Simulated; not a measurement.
```sh
dft run in.yaml --threads 2 --pin off --events-out ev --progress --plain --max-ram 4352MiB
```

```yaml
crystal:
  periodic: [false, false, false]
  atoms:
    - {symbol: Br, position_ang: [-1.429344, -0.040592, -0.026066]}
    - {symbol: C, position_ang: [0.161558, 0.247995, -0.895650]}
    - {symbol: I, position_ang: [-4.409620, 1.572952, 0.486132]}
    - {symbol: H, position_ang: [0.738059, 0.801355, -0.121815]}
basis:
  gaussian: {orbitals: "def2-TZVPPD.json"}
total_charge: -1
hamiltonian: {xc: pbe0, dispersion: d4}
output: {orbitals: {seedname: orbitals}}
```

What structure does this define?

It has 4 atoms: 1 carbon, 1 hydrogen, 1 bromine and 1 iodine (CHBrI⁻). Judged by distances it falls into 2 fragments: CHBr, I. Coordination: 1 C bent.

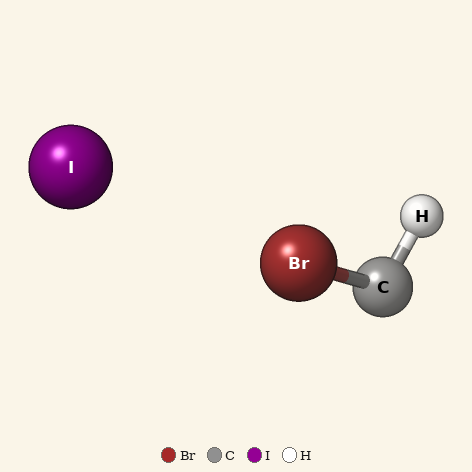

The PBE0-D4/def2-TZVPPD run behind this (4 atoms in its input) needed 4.1 s on 2 threads of Arm Neoverse V1. The host was shared with other jobs. The program was a development build.
